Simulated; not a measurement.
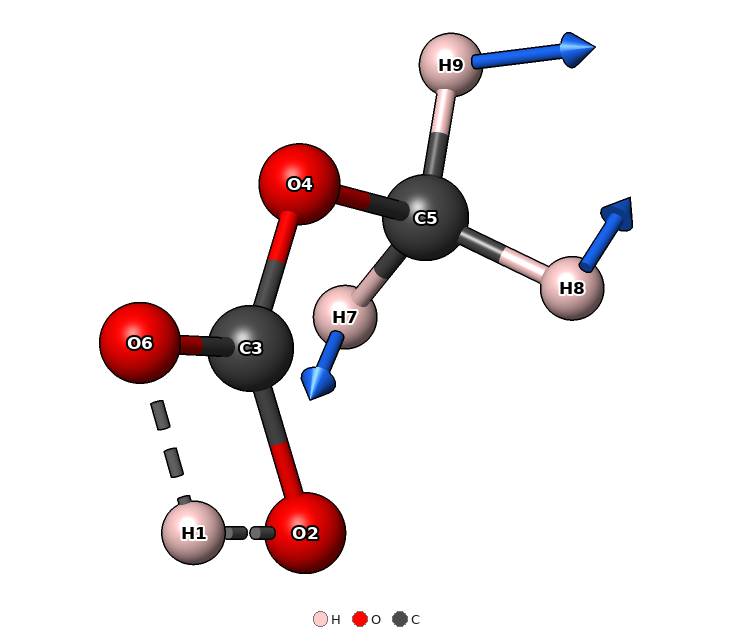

The arrows show one normal mode. Broken sticks mark bonds that form or break. Harmonic vibrations computed with RKS PBE0-D4/def2-TZVP at a stationary point of the same level. It is a saddle point of order 1.

Q: Estimate its harmonic wavenumber.

A: 1484 cm⁻¹; it is mode 14 of 21 counted from the lowest.

Time and hardware: the PBE0-D4/def2-TZVP vibrational analysis behind this (9 atoms in its input) took 82 s of wall time on 4 threads (processor not recorded). The program was a development build.
